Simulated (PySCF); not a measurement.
# Run report: CH₄F₂O₂, interaction-energy calculation

System: CH₄F₂O₂, SMILES F.F.O=CO.
Method: wB97M-D3(BJ)/def2-TZVPD interaction energy, counterpoise and uncorrected, gas phase (PySCF 2.14.0).

The geometry comes from this level: PBE0-D3(BJ)/def2-SVPD.

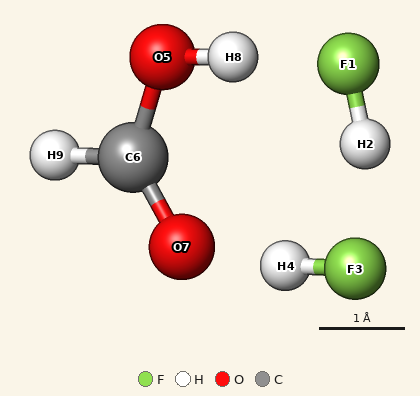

The structure (ball-and-stick view, seen at a tilt; atoms are numbered from 1 in the order of the input).

## Input file
```
{"job": {"kind": "inter", "xc": "wB97M-D3(BJ)", "basis": "def2-TZVPD", "pairs": false}, "charge": 0, "multiplicity": 1, "parts": [{"atoms": "0-1", "charge": 0, "multiplicity": 1}, {"atoms": "2-3", "charge": 0, "multiplicity": 1}, {"atoms": "4-8", "charge": 0, "multiplicity": 1}]}
F      0.064959     0.421606    -0.503522
H     -0.563292     0.773475     0.134977
F     -1.790129     1.428574     0.700522
H     -2.248374     1.618764    -0.151721
O     -1.159777     0.940087    -2.761998
C     -2.298882     1.528923    -2.564914
O     -2.793869     1.831033    -1.491561
H     -0.671977     0.730587    -1.922018
H     -2.820402     1.750320    -3.511050
```

The first line tells a small driver script what to run in PySCF; the rest is the geometry in Å.

Machine: 1 CPU thread, shared host.

Command:
```bash
OMP_NUM_THREADS=1 python <driver script> task.json out
```

## The program's output
```
part 1, own basis, geometry of the cluster
coarse grid: 7776 points
cycle   1  E = -100.4651211462  dE = -1.251e-01  |g| = 4.704e-01  |ddm| = 6.075e-01
cycle   2  E = -100.4669598004  dE = -1.839e-03  |g| = 5.296e-01  |ddm| = 3.920e-01
cycle   3  E = -100.5038115507  dE = -3.685e-02  |g| = 2.624e-02  |ddm| = 1.757e-01
cycle   4  E = -100.5038913267  dE = -7.978e-05  |g| = 5.537e-03  |ddm| = 1.071e-02
cycle   5  E = -100.5038969069  dE = -5.580e-06  |g| = 4.969e-04  |ddm| = 3.959e-03
final grid: 16976 points
cycle   6  E = -100.5038915244  dE = -9.266e-08  |g| = 1.251e-04  |ddm| = 9.090e-04
cycle   7  E = -100.5038915305  dE = -6.077e-09  |g| = 8.407e-05  |ddm| = 2.464e-04
cycle   8  E = -100.5038915315  dE = -1.027e-09  |g| = 3.279e-05  |ddm| = 4.553e-05
cycle   9  E = -100.5038915318  dE = -2.585e-10  |g| = 3.173e-06  |ddm| = 4.344e-05
converged SCF energy = -100.5038915318

part 2, own basis, geometry of the cluster
coarse grid: 7776 points
cycle   1  E = -100.4614804497  dE = -1.405e-01  |g| = 4.748e-01  |ddm| = 6.016e-01
[... 55 cycles left out ...]
cycle   1  E = -100.5018570543  dE = -1.660e-04  |g| = 2.384e-03  |ddm| = 2.860e-01
cycle   2  E = -100.5018593909  dE = -2.337e-06  |g| = 4.090e-04  |ddm| = 3.691e-02
cycle   3  E = -100.5018594615  dE = -7.058e-08  |g| = 2.380e-04  |ddm| = 6.432e-03
cycle   4  E = -100.5018594689  dE = -7.439e-09  |g| = 3.776e-05  |ddm| = 2.200e-04
cycle   5  E = -100.5018594692  dE = -2.817e-10  |g| = 3.316e-06  |ddm| = 1.521e-04
converged SCF energy = -100.5018594692

part 3 in the basis of the cluster
final grid: 78320 points
cycle   1  E = -189.8848370038  dE = -8.986e-05  |g| = 1.590e-03  |ddm| = 3.397e-01
cycle   2  E = -189.8848378523  dE = -8.484e-07  |g| = 2.008e-04  |ddm| = 3.902e-02
cycle   3  E = -189.8848378708  dE = -1.846e-08  |g| = 7.361e-05  |ddm| = 5.681e-03
cycle   4  E = -189.8848378715  dE = -7.119e-10  |g| = 4.150e-05  |ddm| = 1.815e-04
cycle   5  E = -189.8848378718  dE = -3.143e-10  |g| = 5.127e-06  |ddm| = 1.246e-04
converged SCF energy = -189.8848378718

Interaction energy (kcal/mol)
  counterpoise      -28.429
  uncorrected       -28.676
  dispersion part    -2.291
  deformation         5.513
  binding           -22.915

Decomposition of the uncorrected value (kcal/mol)
  electrostatic     -52.076
  Pauli              68.775
  orbital           -43.084
  dispersion         -2.291

Charge of each part in the cluster: -0.017 -0.021 0.038
```

## Key numbers

| quantity | value |
| --- | --- |
| outcome | converged |
| total energy | −390.939693 hartree |
| interaction energy, counterpoise-corrected | −28.43 kcal/mol |
| HOMO | −12.27 eV |
| LUMO | 0.71 eV |
| dipole moment | 2.44 D |
| wall time | 68 s |
| peak memory | 0.68 GiB |

Hardware: one thread of Arm Neoverse V1. The machine was shared with other jobs.
